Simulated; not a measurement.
TaH₃SCl₃OF: geometry relaxation

System: TaH₃SCl₃OF.
Method: RKS PBE/def2-SVP.

The input holds or restrains some coordinates. It belongs to a series of runs on one base structure; here: pulled along the bonds that form and break, towards end A. Figures and captions count atoms from 1; the log counts them from 0 in places.

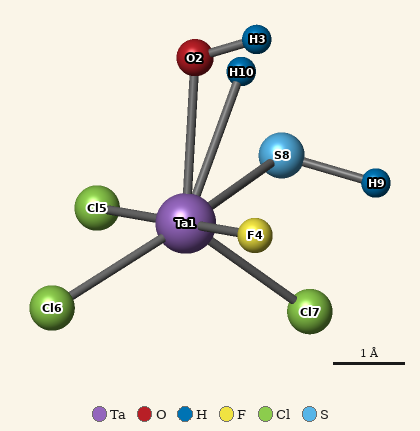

Fig. 1: The starting structure (ball-and-stick view, seen at a tilt; atoms are numbered from 1 in the order of the input). Sticks mark near contacts.

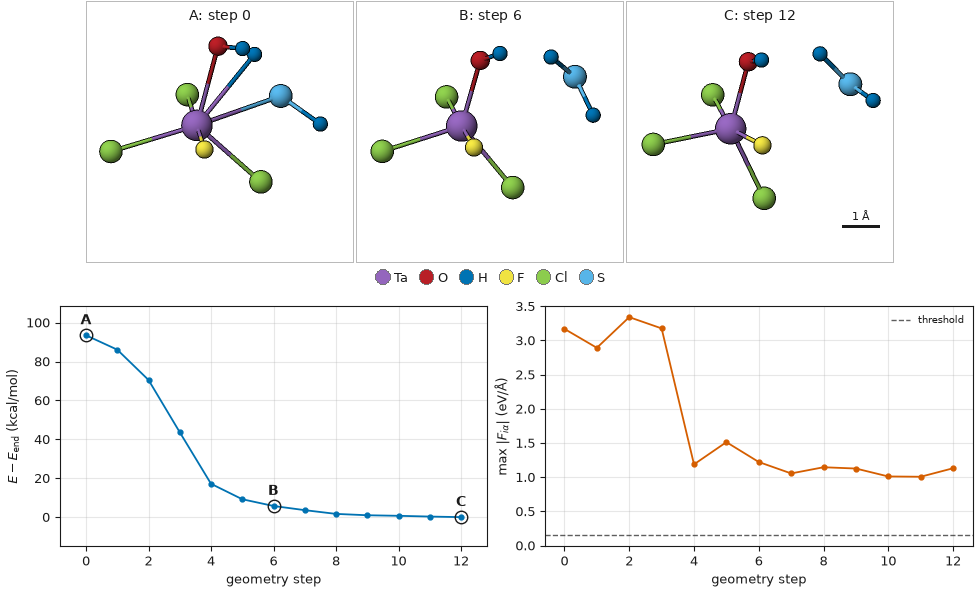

Fig. 2: Frames of the restrained relaxation (ball-and-stick view, seen at a tilt) above the curves, on which the letters mark them (the first geometry is step 0 here and step 1 in the log).

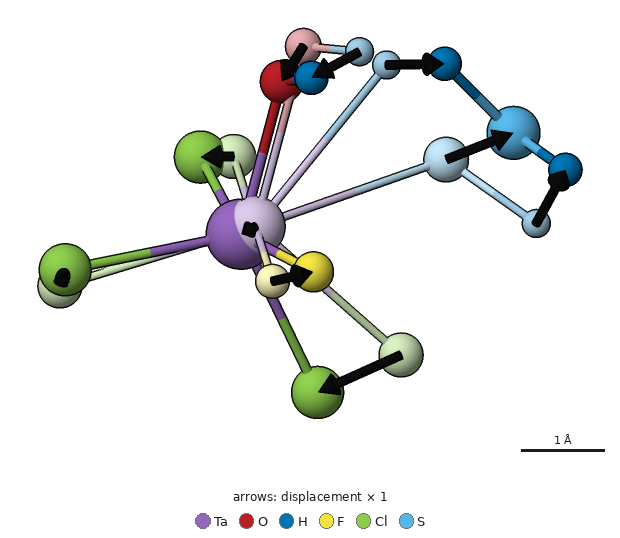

Fig. 3: Start (faint) and end (solid) with the displacements as black arrows, at true length (ball-and-stick view, seen at a tilt). The two geometries are laid on each other by the best rigid fit. The largest move after the best rigid fit is that of Cl7, 1.15 Å. Largest moves by element: Cl 1.15 Å, H 1.08 Å, S 0.88 Å, O 0.59 Å, F 0.59 Å, Ta 0.23 Å. Distances before and after: Ta1–S8 2.800 → 3.695 Å, Ta1–H10 2.522 → 3.235 Å, S8–H10 1.800 → 1.386 Å, Ta1–O2 2.370 → 1.987 Å. New bonds form: S8–H10 (1.80 → 1.39 Å). Bonds break: Ta1–S8 (2.80 → 3.70 Å). Among the angles that change: O2–Ta1–Cl7 120.0° → 141.3°, F4–Ta1–Cl5 180.0° → 163.0°, O2–Ta1–Cl6 120.0° → 108.4°. The energy falls by 93.5 kcal/mol in 12 geometry steps. Largest force component: 3.2 eV/Å at the start, 1.1 eV/Å at the end. (Atoms are counted from 1 in the order of the input.)

The input and output of the run follow.

Input
```yaml
crystal:
  periodic: [false, false, false]
  atoms:
    - { symbol: Ta, position_ang: [0.0, 0.0, 0.0] }
    - { symbol: O, position_ang: [2.37, 0.0, 0.0] }
    - { symbol: H, position_ang: [2.7071, -0.5308, 0.7903] }
    - { symbol: F, position_ang: [0.0, 0.0, 1.93] }
    - { symbol: Cl, position_ang: [0.0, 0.0, -2.47] }
    - { symbol: Cl, position_ang: [-1.235, 2.139, 0.0] }
    - { symbol: Cl, position_ang: [-1.235, -2.139, 0.0] }
    - { symbol: S, position_ang: [0.8829, -2.3126, -1.3086] }
    - { symbol: H, position_ang: [0.571, -3.436, -0.5336] }
    - { symbol: H, position_ang: [2.1262, -1.1797, -0.6676] }
basis:
  gaussian: { orbitals: def2-SVP }
hamiltonian:
  xc: pbe
relax:
  f_tol: 0.15
  max_steps: 25
  restrain:
    - { distance: [0, 7], at: 3.7, k: 30.0 }
    - { distance: [9, 1], at: 2.21, k: 30.0 }
    - { distance: [0, 1], at: 2.02, k: 30.0 }
    - { distance: [9, 7], at: 1.4, k: 30.0 }
```

Launched with:
```bash
dft run input.yaml --threads 4 --pin off --max-ram 5120MiB --backend cpu --events-out ev --progress --plain --runs-dir out
```

The program's output
```
The last accepted step is kept in [file] (removed where the run ends without a failure and the disk answers)
Engine: dft, aarch64-unknown-linux-gnu
Functional definition: PBE
  parameter kappa = 0.804
  parameter beta = 0.06672455060314922
  exchange = pbe_x(kappa = kappa, mu = beta*pi^2/3)
  correlation = pbe_c(beta = beta)
1559 factors; their error is unknown
mean field evaluation 1: about -54719.4282 eV, gradient 6.9e1 eV
mean field evaluation 2: about -54406.1601 eV, gradient 3.0e2 eV
mean field evaluation 4: about -54699.1089 eV, gradient 1.0e2 eV
mean field evaluation 8: about -54729.5889 eV, gradient 2.5e0 eV
mean field evaluation 16: about -54729.5145 eV, gradient 4.2e-2 eV
mean field evaluation 32: about -54728.4942 eV, gradient 4.1e0 eV
mean field -54729.51449601 eV, -2011.2725607310 hartree, gradient 5.9e-5 eV, S^2 0.000000; 3 other end points of the search recorded, 0 dependent functions left out
the calculation of the forces begins
reference -54729.51455794 eV, -2011.2725630069 hartree; 50, 50 occupied and 97, 97 virtual orbitals, 1559 factors
relax step   1: F+E_penalty+E_count = -54729.51449601 eV  Δ(F+E_penalty+E_count) = +0.000e0 eV  max|allowed force component| = 3.169e0 eV/Å  E_restraint = 26.78971070 eV  max|allowed force component, restraints' pulls added| = 2.865e1 eV/Å  Δτ_max = 0.0000 Å  (87 SCF iters, accepted)
  distance Ta 0 - S 7 = 2.8000 Å
  distance H 9 - O 1 = 1.3773 Å
  distance Ta 0 - O 1 = 2.3700 Å
  distance H 9 - S 7 = 1.8000 Å
these checks for a lower state are left out or cut short: starts, cluster_reference, orbital_swaps, neighbouring_geometries, increment
1559 factors; their error is unknown
mean field -54729.83478451 eV, -2011.2843311162 hartree, gradient 1.4e-5 eV, S^2 0.000000; 0 other end points of the search recorded, 0 dependent functions left out
[... from here on the field's lines of each further geometry are left out, up to the last ...]
relax step   2: F+E_penalty+E_count = -54729.83478451 eV  Δ(F+E_penalty+E_count) = -3.203e-1 eV  max|allowed force component| = 2.892e0 eV/Å  E_restraint = 11.55976514 eV  max|allowed force component, restraints' pulls added| = 2.011e1 eV/Å  Δτ_max = 0.1935 Å  (48 SCF iters, accepted)
relax step   3: F+E_penalty+E_count = -54730.50994088 eV  Δ(F+E_penalty+E_count) = -6.752e-1 eV  max|allowed force component| = 3.341e0 eV/Å  E_restraint = 3.36655131 eV  max|allowed force component, restraints' pulls added| = 9.757e0 eV/Å  Δτ_max = 0.1949 Å  (47 SCF iters, accepted)
relax step   4: F+E_penalty+E_count = -54731.67567738 eV  Δ(F+E_penalty+E_count) = -1.166e0 eV  max|allowed force component| = 3.176e0 eV/Å  E_restraint = 0.42817058 eV  max|allowed force component, restraints' pulls added| = 4.292e0 eV/Å  Δτ_max = 0.1948 Å  (46 SCF iters, accepted)
relax step   5: F+E_penalty+E_count = -54732.82410125 eV  Δ(F+E_penalty+E_count) = -1.148e0 eV  max|allowed force component| = 1.187e0 eV/Å  E_restraint = 0.03965186 eV  max|allowed force component, restraints' pulls added| = 1.104e0 eV/Å  Δτ_max = 0.1930 Å  (38 SCF iters, accepted)
relax step   6: F+E_penalty+E_count = -54733.16858347 eV  Δ(F+E_penalty+E_count) = -3.445e-1 eV  max|allowed force component| = 1.513e0 eV/Å  E_restraint = 0.04067502 eV  max|allowed force component, restraints' pulls added| = 1.513e0 eV/Å  Δτ_max = 0.1930 Å  (38 SCF iters, accepted)
relax step   7: F+E_penalty+E_count = -54733.31872129 eV  Δ(F+E_penalty+E_count) = -1.501e-1 eV  max|allowed force component| = 1.222e0 eV/Å  E_restraint = 0.03280596 eV  max|allowed force component, restraints' pulls added| = 1.061e0 eV/Å  Δτ_max = 0.2000 Å  (37 SCF iters, accepted)
relax step   8: F+E_penalty+E_count = -54733.41161083 eV  Δ(F+E_penalty+E_count) = -9.289e-2 eV  max|allowed force component| = 1.055e0 eV/Å  E_restraint = 0.02576651 eV  max|allowed force component, restraints' pulls added| = 1.055e0 eV/Å  Δτ_max = 0.1949 Å  (37 SCF iters, accepted)
relax step   9: F+E_penalty+E_count = -54733.49506378 eV  Δ(F+E_penalty+E_count) = -8.345e-2 eV  max|allowed force component| = 1.146e0 eV/Å  E_restraint = 0.02414216 eV  max|allowed force component, restraints' pulls added| = 2.624e-1 eV/Å  Δτ_max = 0.2000 Å  (36 SCF iters, accepted)
relax step  10: F+E_penalty+E_count = -54733.52532781 eV  Δ(F+E_penalty+E_count) = -3.026e-2 eV  max|allowed force component| = 1.127e0 eV/Å  E_restraint = 0.02023780 eV  max|allowed force component, restraints' pulls added| = 4.070e-1 eV/Å  Δτ_max = 0.1984 Å  (37 SCF iters, accepted)
relax step  11: F+E_penalty+E_count = -54733.53768279 eV  Δ(F+E_penalty+E_count) = -1.235e-2 eV  max|allowed force component| = 1.011e0 eV/Å  E_restraint = 0.01946078 eV  max|allowed force component, restraints' pulls added| = 6.047e-1 eV/Å  Δτ_max = 0.1748 Å  (37 SCF iters, accepted)
relax step  12: F+E_penalty+E_count = -54733.55459556 eV  Δ(F+E_penalty+E_count) = -1.691e-2 eV  max|allowed force component| = 1.006e0 eV/Å  E_restraint = 0.02010639 eV  max|allowed force component, restraints' pulls added| = 3.323e-1 eV/Å  Δτ_max = 0.0640 Å  (33 SCF iters, accepted)
the calculation of the forces begins
reference -54733.56732015 eV, -2011.4214992710 hartree; 50, 50 occupied and 97, 97 virtual orbitals, 1559 factors
relax step  13: F+E_penalty+E_count = -54733.56725539 eV  Δ(F+E_penalty+E_count) = -1.266e-2 eV  max|allowed force component| = 1.131e0 eV/Å  E_restraint = 0.01998956 eV  max|allowed force component, restraints' pulls added| = 8.176e-2 eV/Å  Δτ_max = 0.1291 Å  (38 SCF iters, accepted)
  distance Ta 0 - S 7 = 3.6952 Å
  distance H 9 - O 1 = 2.2134 Å
  distance Ta 0 - O 1 = 1.9870 Å
  distance H 9 - S 7 = 1.3855 Å
1559 factors; their error is unknown
mean field -54733.56725539 eV, -2011.4214968913 hartree, gradient 2.0e-5 eV, S^2 0.000000; 1 other end points of the search recorded, 0 dependent functions left out
the calculation of the forces begins
reference -54733.56732015 eV, -2011.4214992710 hartree; 50, 50 occupied and 97, 97 virtual orbitals, 1559 factors
Total energy: -54733.56732015 eV, -2011.4214992710 hartree
Atom 0 at    -0.158661     0.127855    -0.084462 Å, force     1.130701    -0.110743    -0.116579 eV/Å
Atom 1 at     1.826323     0.105585    -0.171422 Å, force    -0.979919     0.051803     0.086467 eV/Å
Atom 2 at     2.249924    -0.083460     0.690788 Å, force     0.016981     0.010395     0.013599 eV/Å
Atom 3 at     0.165986    -0.532336     1.682784 Å, force    -0.015039    -0.013583    -0.061934 eV/Å
Atom 4 at    -0.099595     0.440476    -2.394760 Å, force    -0.013935    -0.009955     0.033528 eV/Å
Atom 5 at    -0.830532     2.219178     0.539073 Å, force    -0.058886     0.007749     0.011462 eV/Å
Atom 6 at    -1.994123    -1.290548    -0.199782 Å, force    -0.035573     0.012240     0.011566 eV/Å
Atom 7 at     1.373496    -3.008643    -1.296488 Å, force     0.159060     0.463052     0.145171 eV/Å
Atom 8 at     1.478825    -3.515623    -0.036523 Å, force     0.023526     0.019866     0.010165 eV/Å
Atom 9 at     2.175557    -1.921586    -0.988709 Å, force    -0.226916    -0.430824    -0.133445 eV/Å
Dipole moment:     0.353207    -0.064027     0.341485 e Å
```

Trajectory as extended XYZ (Å, eV, eV/Å), 13 frames, from step=1 to step=13
```
10
Properties=species:S:1:pos:R:3:forces:R:3 step=1 energy=-54729.51450
Ta    0.0000    0.0000    0.0000    0.0531  -1.6389  -1.0812
O     2.3700    0.0000    0.0000   -2.1736  -2.2572   0.0584
H     2.7071   -0.5308    0.7903   -0.3933   0.9418  -0.6069
F     0.0000    0.0000    1.9300    0.3755  -0.1224  -1.0135
Cl    0.0000    0.0000   -2.4700   -0.2351   1.4866   0.8448
Cl   -1.2350    2.1390    0.0000    1.0228  -1.6474  -0.1281
Cl   -1.2350   -2.1390    0.0000   -2.8912   2.2649   2.0610
S     0.8829   -2.3126   -1.3086    3.1688   0.1336  -0.4290
H     0.5710   -3.4360   -0.5336    1.1026   0.5406   0.0492
H     2.1262   -1.1797   -0.6676   -0.0296   0.2986   0.2454
10
Properties=species:S:1:pos:R:3:forces:R:3 step=2 energy=-54729.83478
Ta    0.0187    0.1320    0.0615    1.2189  -2.8692  -2.8921
O     2.2877    0.0871    0.0688   -2.1077  -1.2618   0.7635
H     2.7014   -0.5165    0.7824   -0.8321   1.2442  -0.8643
F     0.0045    0.0004    1.9357    0.1546  -0.0460   0.1341
Cl   -0.0015    0.0163   -2.4556   -0.2096   1.3099   1.3578
Cl   -1.2271    2.1281   -0.0011    0.6723  -0.8092   0.1122
Cl   -1.2535   -2.1069    0.0174   -1.5042   2.5715   1.5324
S     1.0195   -2.4269   -1.3829    2.3019   0.8041  -0.2609
H     0.5834   -3.4369   -0.5293    1.2519   0.4707   0.2290
H     2.0541   -1.3357   -0.7565   -0.9459  -1.4141  -0.1119
10
Properties=species:S:1:pos:R:3:forces:R:3 step=3 energy=-54730.50994
Ta    0.0504    0.2196    0.0913    1.7801  -3.3408  -3.1284
O     2.2052    0.1872    0.1490   -2.0554  -1.0779   1.0521
H     2.6840   -0.4957    0.7674   -1.2437   1.6670  -1.0879
F     0.0043    0.0003    1.9416   -0.0196  -0.0398   0.5463
Cl   -0.0044    0.0336   -2.4325   -0.1284   1.1186   1.6692
Cl   -1.2199    2.1240    0.0032    0.3008  -0.0359   0.2354
Cl   -1.2647   -2.0676    0.0362   -0.5696   2.7254   1.1605
S     1.1185   -2.5242   -1.4506    1.7685   0.1243  -0.5449
H     0.6027   -3.4305   -0.5238    1.2221   0.7090   0.1642
H     2.0111   -1.5058   -0.8413   -1.0547  -1.8499  -0.0665
10
Properties=species:S:1:pos:R:3:forces:R:3 step=4 energy=-54731.67568
Ta    0.0726    0.2568    0.0960    1.0569  -3.1760  -2.3661
O     2.1044    0.2287    0.1967   -1.4750  -0.8362   0.6596
H     2.6431   -0.4505    0.7448   -1.1418   1.4295  -0.8215
F    -0.0009    0.0003    1.9503   -0.0688   0.0500   0.4382
Cl   -0.0063    0.0656   -2.3770    0.0053   0.7638   1.5635
Cl   -1.2117    2.1320    0.0145    0.1331   0.3264   0.2950
Cl   -1.2635   -1.9779    0.0653    0.2289   2.5120   0.6792
S     1.2281   -2.6561   -1.5430    0.9911  -0.6056  -0.1525
H     0.6393   -3.4081   -0.5170    0.9758   0.7932  -0.2821
H     1.9820   -1.6499   -0.8902   -0.7054  -1.2571  -0.0132
10
Properties=species:S:1:pos:R:3:forces:R:3 step=5 energy=-54732.82410
Ta    0.0384    0.1934    0.0663    0.7972  -1.1875  -0.6927
O     2.0203    0.2083    0.1770   -1.0515  -0.6017   0.2923
H     2.5949   -0.3978    0.7341   -0.7632   0.8810  -0.4660
F    -0.0096    0.0087    1.9507    0.0239   0.1389   0.3009
Cl   -0.0043    0.1133   -2.2944    0.0346   0.3622   0.3354
Cl   -1.1907    2.1364    0.0396    0.1743   0.0750   0.2831
Cl   -1.2499   -1.8220    0.1043    0.0439   1.1043   0.2296
S     1.3497   -2.7876   -1.6150    0.4578  -0.3198   0.7218
H     0.6896   -3.3772   -0.5242    0.7309   0.5337  -0.6525
H     1.9488   -1.7346   -0.8979   -0.4480  -0.9859  -0.3518
10
Properties=species:S:1:pos:R:3:forces:R:3 step=6 energy=-54733.16858
Ta   -0.0100    0.1179    0.0316    1.1240   0.5285   0.0851
O     1.9643    0.1401    0.0798   -0.0754  -0.9967   1.4581
H     2.5361   -0.2518    0.8458   -1.3418   0.9964  -1.5129
F     0.0353    0.0642    1.9478    0.1438  -0.0140  -0.1428
Cl   -0.0238    0.1728   -2.3037    0.0076   0.2022   0.0110
Cl   -1.1429    2.1282    0.1270    0.1165  -0.0615   0.0988
Cl   -1.3762   -1.7166    0.1351   -0.3561  -0.2178   0.0771
S     1.4336   -2.8715   -1.6595    0.1195  -0.0359   0.9533
H     0.7596   -3.4003   -0.5554    0.5244   0.3059  -0.6158
H     2.0113   -1.8421   -0.9079   -0.2625  -0.7072  -0.4119
10
Properties=species:S:1:pos:R:3:forces:R:3 step=7 energy=-54733.31872
Ta   -0.0469    0.1353   -0.0132    1.2221   0.1290   0.1763
O     1.9316    0.1000    0.0063   -0.5802  -0.4603   0.8099
H     2.4970   -0.2470    0.7637   -0.8794   0.6297  -0.8259
F     0.0587    0.0063    1.8956    0.1557  -0.0209  -0.0714
Cl   -0.0917    0.3165   -2.3390    0.0290   0.0846  -0.0123
Cl   -1.1366    2.1528    0.2302    0.0917  -0.0030   0.0297
Cl   -1.4800   -1.6611    0.0840   -0.2318  -0.0804  -0.0337
S     1.4595   -2.8778   -1.5927    0.1838   0.1028   0.8605
H     0.8444   -3.4355   -0.4816    0.3514   0.2085  -0.4576
H     2.1512   -1.9488   -0.8128   -0.3423  -0.5900  -0.4753
10
Properties=species:S:1:pos:R:3:forces:R:3 step=8 energy=-54733.41161
Ta   -0.0609    0.1104   -0.0352    1.0478   0.0796   0.1189
O     1.9169    0.0482   -0.0352   -0.4524  -0.0990   0.9550
H     2.4468   -0.0659    0.8157   -0.8746   0.2443  -1.0550
F     0.1349   -0.0538    1.8645    0.0361  -0.0392  -0.0687
Cl   -0.1047    0.3759   -2.3540    0.0666   0.0180   0.0293
Cl   -1.0887    2.1536    0.2804    0.1046  -0.0922   0.0420
Cl   -1.5800   -1.6327    0.0356   -0.0482   0.0614  -0.0041
S     1.4349   -2.9019   -1.5745    0.3073   0.2915   0.7344
H     0.8991   -3.4843   -0.4495    0.1898   0.0917  -0.2643
H     2.1890   -2.0087   -0.8072   -0.3770  -0.5560  -0.4876
10
Properties=species:S:1:pos:R:3:forces:R:3 step=9 energy=-54733.49506
Ta   -0.1066    0.1101   -0.0507    1.1455   0.0043  -0.0575
O     1.8732    0.0314   -0.1115   -0.9599   0.1045   0.3219
H     2.3668   -0.0328    0.7384   -0.2624   0.0657  -0.1994
F     0.1375   -0.1672    1.8271    0.0884  -0.0651  -0.0226
Cl   -0.0949    0.4480   -2.3595   -0.0304  -0.0178   0.0116
Cl   -1.0070    2.1827    0.3821    0.0194  -0.0485  -0.0063
Cl   -1.7096   -1.5619   -0.0407   -0.0263   0.0749  -0.0356
S     1.4292   -2.9299   -1.4907    0.2546   0.2891   0.3450
H     1.0468   -3.5141   -0.3180    0.0824   0.0051  -0.0515
H     2.2517   -2.0253   -0.8363   -0.3113  -0.4122  -0.3057
10
Properties=species:S:1:pos:R:3:forces:R:3 step=10 energy=-54733.52533
Ta   -0.1228    0.1302   -0.0718    1.0814  -0.1574   0.0670
O     1.8594    0.0487   -0.1461   -1.1266   0.2185  -0.0960
H     2.3016   -0.0134    0.7228   -0.0089  -0.0086   0.1126
F     0.1950   -0.2994    1.7749   -0.0900   0.0181  -0.1832
Cl   -0.1263    0.4928   -2.3778    0.0350  -0.0418   0.0650
Cl   -0.9625    2.2079    0.4452    0.0581  -0.1295   0.0166
Cl   -1.8071   -1.4697   -0.1258    0.0602   0.1386   0.0220
S     1.4035   -2.9597   -1.4189    0.2399   0.2669   0.5427
H     1.1988   -3.5823   -0.2103    0.0813   0.1374  -0.2614
H     2.2477   -2.0141   -0.8516   -0.3305  -0.4422  -0.2853
10
Properties=species:S:1:pos:R:3:forces:R:3 step=11 energy=-54733.53768
Ta   -0.1333    0.1410   -0.0932    0.9240  -0.1960   0.2671
O     1.8489    0.0779   -0.1847   -1.0107   0.1573   0.1929
H     2.2528   -0.0273    0.7029    0.0141  -0.0086  -0.0487
F     0.1870   -0.4036    1.7297   -0.0119   0.0849  -0.3622
Cl   -0.1027    0.4962   -2.3974   -0.0245  -0.0312   0.0616
Cl   -0.9181    2.2135    0.5144    0.0692  -0.1392  -0.0662
Cl   -1.8942   -1.3773   -0.1527    0.0678   0.1130  -0.0472
S     1.3805   -2.9865   -1.3587    0.2621   0.2418   0.7132
H     1.3472   -3.6155   -0.1240    0.0438   0.2852  -0.4774
H     2.2192   -1.9776   -0.8957   -0.3338  -0.5072  -0.2331
10
Properties=species:S:1:pos:R:3:forces:R:3 step=12 energy=-54733.55460
Ta   -0.1370    0.1383   -0.0873    0.9738  -0.1335   0.1218
O     1.8463    0.0820   -0.1764   -1.0065   0.1541   0.0835
H     2.2552   -0.0429    0.7050    0.0224  -0.0099  -0.0111
F     0.1919   -0.4406    1.7166   -0.0620   0.0302  -0.2123
Cl   -0.1234    0.4796   -2.3911    0.0424  -0.0089  -0.0017
Cl   -0.9011    2.2147    0.5158    0.0502  -0.0904  -0.0188
Cl   -1.9296   -1.3340   -0.1837    0.0165   0.0240   0.0290
S     1.3751   -2.9934   -1.3388    0.2323   0.3173   0.4900
H     1.3976   -3.5925   -0.1010    0.0077   0.1507  -0.2721
H     2.2122   -1.9702   -0.9186   -0.2768  -0.4337  -0.2082
10
Properties=species:S:1:pos:R:3:forces:R:3 step=13 energy=-54733.56726
Ta   -0.1587    0.1279   -0.0845    1.1307  -0.1107  -0.1166
O     1.8263    0.1056   -0.1714   -0.9799   0.0518   0.0865
H     2.2499   -0.0835    0.6908    0.0170   0.0104   0.0136
F     0.1660   -0.5323    1.6828   -0.0150  -0.0136  -0.0619
Cl   -0.0996    0.4405   -2.3948   -0.0139  -0.0100   0.0335
Cl   -0.8305    2.2192    0.5391   -0.0589   0.0077   0.0115
Cl   -1.9941   -1.2905   -0.1998   -0.0356   0.0122   0.0116
S     1.3735   -3.0086   -1.2965    0.1591   0.4631   0.1452
H     1.4788   -3.5156   -0.0365    0.0235   0.0199   0.0102
H     2.1756   -1.9216   -0.9887   -0.2269  -0.4308  -0.1334
```

Results in brief

| quantity | value |
| --- | --- |
| outcome | converged under the restraints of the input |
| total energy | −54733.5673 eV |
| mean-field energy | −54733.5673 eV |
| largest force (length of the vector) at the end, held atoms and coordinates included | 1.142 eV/Å |
| hardware | 4 threads of Arm Neoverse V1, 24 GiB of memory available, shared host |
| wall time | 46 s (CPU time 2.9 min) |
| peak memory | 0.24 GiB |
